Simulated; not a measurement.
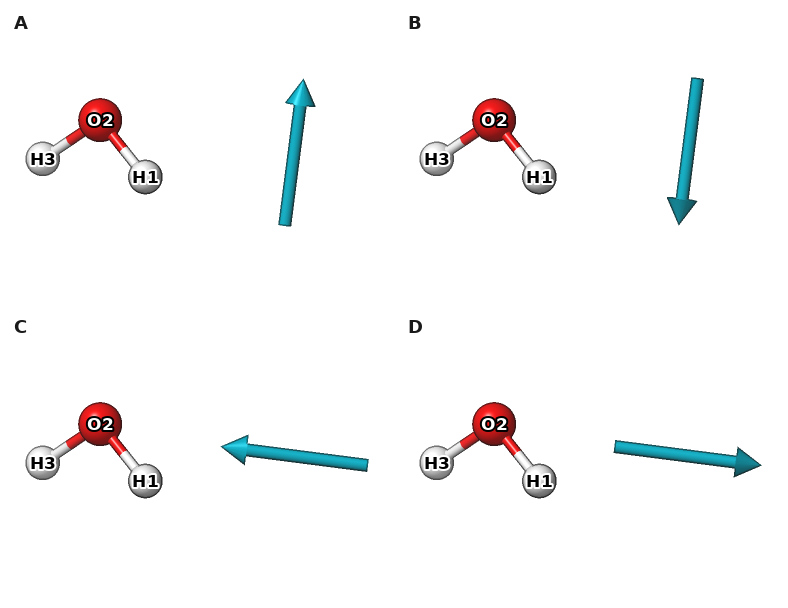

The same molecule four times, each with an arrow. The computed structure is the end point of a PBE0-D4/def2-TZVP optimisation. Properties computed with RKS PBE0-D4/def2-TZVP.

Which arrow points along the dipole moment, from the negative to the positive end?

Answer. B. The dipole moment is 2.07 D; it points from the side of O2 to the side of H1, H3 (the outermost atoms at the two ends).

The PBE0-D4/def2-TZVP vibrational analysis behind this (3 atoms in its input) took 0.5 s of wall time on 4 threads (processor not recorded). The program was a development build.
